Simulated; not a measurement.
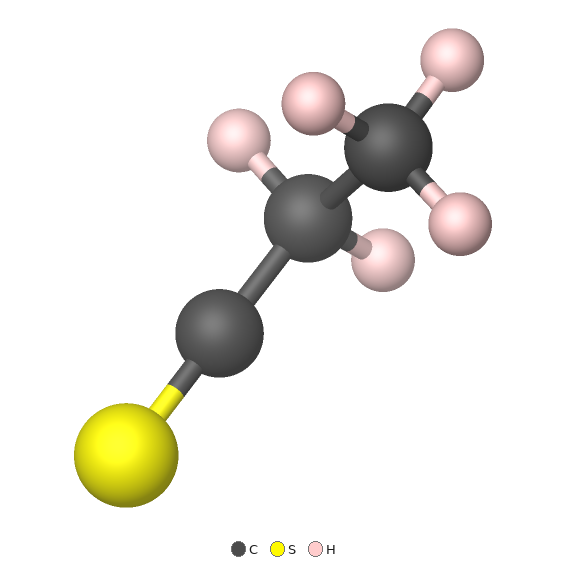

Every bond is drawn as one stick, whatever its order.

State: charge +1, singlet. The computed structure is the end point of a PBE-D4/def2-SVP optimisation. No frequency run is at hand to confirm it as a minimum.

Describe the molecule.

Formula C₃H₅S⁺. This geometry has Cs symmetry. Coordination: 2 C tetrahedral; 1 C linear.

Time and hardware: the calculation behind this (9 atoms in its input) needed 16 s on 2 threads of Arm Neoverse V1. The host was shared with other jobs. The program was a development build.
